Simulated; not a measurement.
# Where Sr sits on Pb(100)

Sr atoms on one face of a Pb(100) slab of four planes, one for every four atoms of the outermost plane. The atoms were relaxed with PBE. Deeper planes are drawn paler.

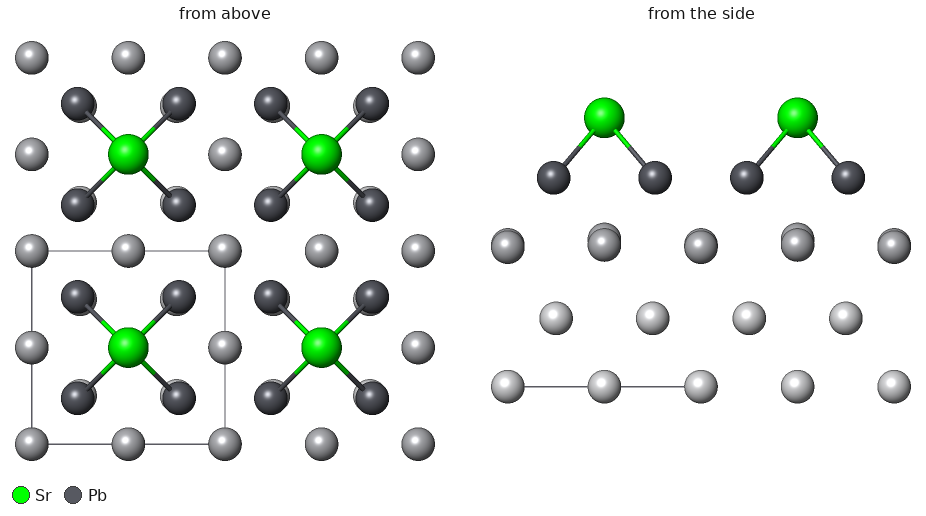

Each Sr sits in a hollow between four atoms, 2.17 Å above the outermost plane of Pb, with Sr–Pb distances of 3.39 Å. Whether another site would be lower in energy isn't told by this run.

Measured cost: 4 min on 4 threads of Arm Neoverse V1, shared host (relaxation of atoms and DOS, PBE, SrPb16, 17 atoms, k-mesh 5×5×1, cutoff 420 eV).
